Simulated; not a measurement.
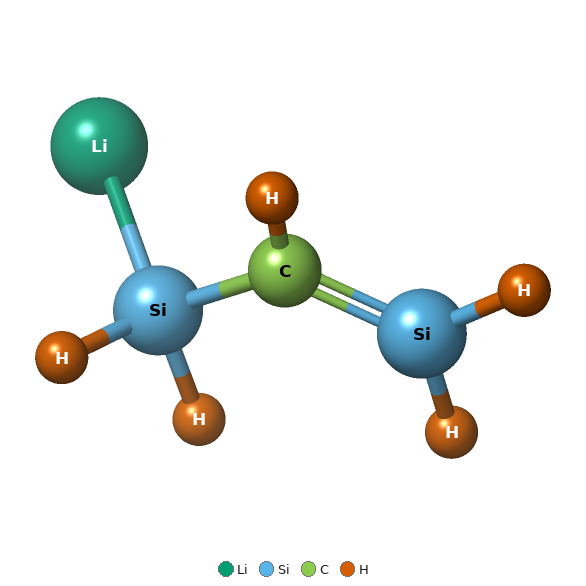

The geometry was computed by an optimisation with PBE0-D4/def2-TZVP. No frequency run is at hand to confirm it as a minimum. Method: RHF-CCSD(T), frozen core/def2-TZVPP.

Question: What is the T1 diagnostic?

Answer: 0.015.

The CCSD(T)/def2-TZVPP run behind this (9 atoms in its input) took 57 s of wall time on 2 threads of Arm Neoverse V2. The host was shared, and the program was a development build.
